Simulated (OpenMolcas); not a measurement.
CCl5CrNO (charge −4): single-point calculation (part 1 of 2)

CCl5CrNO, charge −4, multiplicity 3, computed with NEVPT2/ANO-RCC-VDZ, DKH2 (OpenMolcas 26.06).

The geometry is that of the parent species in another charge or spin state. The geometry comes from this level: GFN2-xTB.

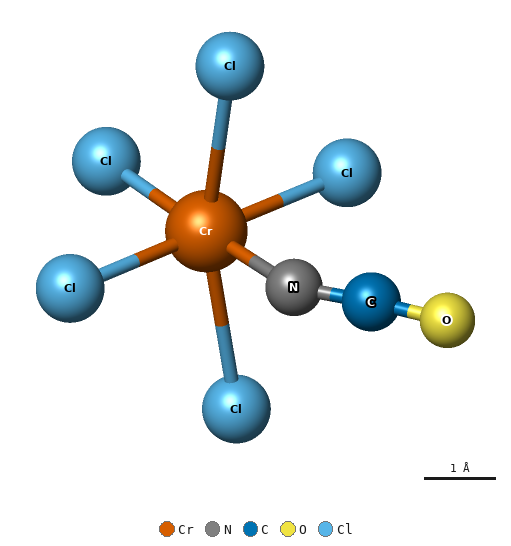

*The input geometry (ball-and-stick view, seen at a tilt). Sticks mark near contacts.*

### Results in brief

| quantity | value |
| --- | --- |
| outcome | converged |
| total energy | −3522.000502 hartree |
| basis functions | 119 |
| hardware | 1 thread of Arm Neoverse V1, 24 GiB of memory available, shared host |
| wall time | 22 s |
| peak memory | 0.16 GiB |

### Input
```
* CCl5CrNO NEVPT2
&GATEWAY
Coord = coord.xyz
Basis = ANO-RCC-VDZ
Group = NoSym
RICD
&SEWARD
&RASSCF
FileOrb = $CurrDir/step2.RasOrb
Spin = 3
Nactel = 6 0 0
Inactive = 64
Ras2 = 8
OrbListing = Nothing
&CASPT2
SC-NEVPT2
```

### File coord.xyz
```
9

Cr     0.196570     0.042070    -0.839630
N      0.301640    -0.048970     1.123750
C     -0.222430    -0.104870     2.169340
O     -0.663240    -0.163450     3.284170
Cl    -0.021600     0.148670    -3.186570
Cl     2.608100     0.048090    -1.034630
Cl    -2.276090     0.031970    -0.616090
Cl     0.042080     2.877830    -0.323420
Cl     0.034980    -2.831340    -0.576910
```

Launch command:
```bash
export MOLCAS_MEM=1860
pymolcas step8.inp > step8.log
```

### Output
```
--- Start Module: gateway ---

                                              &GATEWAY

                       available to each process: 1.9 GB of memory, 1 thread

++    Symmetry information:
      ---------------------

                    Character Table for C1

                             E
                    a        1  x, y, xy, Rz, z, xz, Ry, yz, Rx, I
--

++    Basis set information:
      ----------------------

      Basis set label: CR.ANO-RCC...5S4P2D.

      Electronic valence basis set:
      ------------------
      Associated Effective Charge  24.000000 au
      Associated Actual Charge     24.000000 au
      Nuclear Model: Point charge

      Shell  nPrim  nBasis  Cartesian Spherical Contaminant
         s      21       5        X
         p      15       4        X
         d      10       2                 X

      Basis set label: N.ANO-RCC...3S2P.

      Electronic valence basis set:
      ------------------
      Associated Effective Charge   7.000000 au
      Associated Actual Charge      7.000000 au
      Nuclear Model: Point charge

      Shell  nPrim  nBasis  Cartesian Spherical Contaminant
         s      14       3        X
         p       9       2        X

      Basis set label: C.ANO-RCC...3S2P.

      Electronic valence basis set:
      ------------------
      Associated Effective Charge   6.000000 au
      Associated Actual Charge      6.000000 au
      Nuclear Model: Point charge

      Shell  nPrim  nBasis  Cartesian Spherical Contaminant
         s      14       3        X
         p       9       2        X

      Basis set label: O.ANO-RCC...3S2P.

      Electronic valence basis set:
      ------------------
      Associated Effective Charge   8.000000 au
      Associated Actual Charge      8.000000 au
      Nuclear Model: Point charge

      Shell  nPrim  nBasis  Cartesian Spherical Contaminant
         s      14       3        X
         p       9       2        X

      Basis set label: CL.ANO-RCC...4S3P.

      Electronic valence basis set:
      ------------------
      Associated Effective Charge  17.000000 au
      Associated Actual Charge     17.000000 au
      Nuclear Model: Point charge

      Shell  nPrim  nBasis  Cartesian Spherical Contaminant
         s      17       4        X
         p      12       3        X
--

++    Molecular structure info:
      -------------------------

                    ************************************************
                    **** Cartesian Coordinates / bohr, angstrom ****
                    ************************************************

     Center  Label                x              y              z                     x              y              z
        1      CR1              0.371463       0.079501      -1.586671              0.196570       0.042070      -0.839630
        2      N2               0.570017      -0.092540       2.123580              0.301640      -0.048970       1.123750
        3      C3              -0.420332      -0.198176       4.099458             -0.222430      -0.104870       2.169340
        4      O4              -1.253342      -0.308876       6.206182             -0.663240      -0.163450       3.284170
        5      CL5             -0.040818       0.280946      -6.021745             -0.021600       0.148670      -3.186570
        6      CL6              4.928595       0.090877      -1.955167              2.608100       0.048090      -1.034630
        7      CL7             -4.301187       0.060415      -1.164241             -2.276090       0.031970      -0.616090
        8      CL8              0.079520       5.438311      -0.611175              0.042080       2.877830      -0.323420
        9      CL9              0.066103      -5.350457      -1.090202              0.034980      -2.831340      -0.576910

                    ***************************************
                    *    InterNuclear Distances / bohr    *
                    ***************************************

               1 CR1           2 N2            3 C3            4 O4            5 CL5           6 CL6
    1 CR1      0.000000
    2 N2       3.719540        0.000000
    3 C3       5.747705        2.212701        0.000000
    4 O4       7.969905        4.476503        2.268137        0.000000
    5 CL5      4.458748        8.176730       10.139642       12.302044        0.000000
    6 CL6      4.572020        5.972187        8.084124       10.246158        6.424036        0.000000
    7 CL7      4.691745        5.878927        6.544803        7.984289        6.464883        9.263658
    8 CL8      5.454692        6.189489        7.362737        9.015710        7.475771        7.342676
    9 CL9      5.461151        6.182881        7.329065        8.966365        7.486270        7.348477

               7 CL7           8 CL8           9 CL9
    7 CL7      0.000000
    8 CL8      6.958321        0.000000
    9 CL9      6.953864       10.799405        0.000000

                    *******************************************
                    *    InterNuclear Distances / angstrom    *
                    *******************************************

               1 CR1           2 N2            3 C3            4 O4            5 CL5           6 CL6
    1 CR1      0.000000
    2 N2       1.968296        0.000000
    3 C3       3.041554        1.170911        0.000000
    4 O4       4.217492        2.368863        1.200246        0.000000
    5 CL5      2.359468        4.326939        5.365667        6.509961        0.000000
    6 CL6      2.419409        3.160345        4.277934        5.422034        3.399454        0.000000
    7 CL7      2.482765        3.110994        3.463360        4.225104        3.421069        4.902117
    8 CL8      2.886499        3.275337        3.896193        4.770908        3.956008        3.885577
    9 CL9      2.889917        3.271840        3.878374        4.744796        3.961564        3.888646

               7 CL7           8 CL8           9 CL9
    7 CL7      0.000000
    8 CL8      3.682185        0.000000
    9 CL9      3.679827        5.714799        0.000000

                    **************************************
                    *    Valence Bond Angles / degree    *
                    **************************************
                          Atom centers                 Phi
                      2 N2       3 C3       4 O4       174.96
--

            Nuclear Potential Energy           1181.70813090 au

--- Stop Module: gateway /rc=_RC_ALL_IS_WELL_ ---
--- Module gateway spent 2 seconds ---

--- Start Module: seward ---

                                              &SEWARD

                       available to each process: 1.9 GB of memory, 1 thread

               SEWARD will generate:
                  Multipole Moment integrals up to order  2
                  Kinetic Energy integrals
                  Nuclear Attraction integrals (point charge)
                  One-Electron Hamiltonian integrals
                  Velocity integrals
                  Relativistic Douglas-Kroll-Hess integrals:
                    - Parametrization         : EXP
                    - DKH order of Hamiltonian: 2
                    - DKH order of Properties : 0
                         - multipole moment operators
                         - electric potential operators
                         - contact operators
                  Orbital angular momentum around (  0.1034   0.0510  -1.0543 )
                  Velocity quadrupole around (  0.1034   0.0510  -1.0543 )
                  Atomic mean-field integrals
                  RI decomposed two-electron repulsion integrals stored Cholesky style
                   - acCD auxiliary basis
                   - CD Threshold:   1.00E-04

                   Integrals are discarded if absolute value <: 1.00E-14
                   Integral cutoff threshold is set to       <: 1.00E-16

            Nuclear Potential Energy           1181.70813090 au

      Basis set specifications :
      Symmetry species         a
      Basis functions          119

--- Stop Module: seward /rc=_RC_ALL_IS_WELL_ ---
--- Module seward spent 3 seconds ---

--- Start Module: rasscf ---

                                              &RASSCF

                       available to each process: 1.9 GB of memory, 1 thread

      Header of the ONEINT file:
      --------------------------

      OrdInt status: non-squared

      Cartesian coordinates in angstrom:
      -----------------------------------------------------
      No.  Label        X            Y            Z
      -----------------------------------------------------
       1   CR1        0.19657000   0.04207000  -0.83963000
       2   N2         0.30164000  -0.04897000   1.12375000
       3   C3        -0.22243000  -0.10487000   2.16934000
       4   O4        -0.66324000  -0.16345000   3.28417000
       5   CL5       -0.02160000   0.14867000  -3.18657000
       6   CL6        2.60810000   0.04809000  -1.03463000
       7   CL7       -2.27609000   0.03197000  -0.61609000
       8   CL8        0.04208000   2.87783000  -0.32342000
       9   CL9        0.03498000  -2.83134000  -0.57691000
      -----------------------------------------------------
      Nuclear repulsion energy = 1181.70813090

++    Wave function specifications:
      -----------------------------

      Number of closed shell electrons         128
      Number of electrons in active shells       6
      Max number of holes in RAS1 space          0
      Max nr of electrons in RAS3 space          0
      Number of inactive orbitals               64
      Number of active orbitals                  8
      Number of secondary orbitals              47
      Spin quantum number                      1.0
      State symmetry                             1
--

++    Orbital specifications:
      -----------------------

      Symmetry species                           1
                                                 a
      Frozen orbitals                            0
      Inactive orbitals                         64
      Active orbitals                            8
      RAS1 orbitals                              0
      RAS2 orbitals                              8
      RAS3 orbitals                              0
      Secondary orbitals                        47
      Deleted orbitals                           0
      Number of basis functions                119
--

++    CI expansion specifications:
      ----------------------------

      Number of CSFs                          1512
      Number of determinants                  1960
      Number of root(s) required                 1
      Root chosen for geometry opt.              1
      CI root used                               1

      highest root included in the CI            1
      max. size of the explicit Hamiltonian    200
--

++    Optimization specifications:
      ----------------------------

      RASSCF algorithm: LK RI/DF
      Maximum number of macro iterations       200
      Maximum number of SX iterations          100
      Threshold for RASSCF energy            1.000E-08
      Threshold for max MO rotation          1.000E-01
      Threshold for max BLB element          1.000E-04
      Level shift parameter                  5.000E-01
      Make Quasi-Newton update
--

      The MO-coefficients are taken from the file:
      step2.RasOrb
      Title: RASSCF average (pseudo-natural) orbitals

      Total molecular charge   -4.00

      ************************************************************************************************************************
      *                                            Wave function control section                                             *
      ************************************************************************************************************************

                                         RASSCF iterations: Energy and convergence statistics
                                         ----------------------------------------------------
```
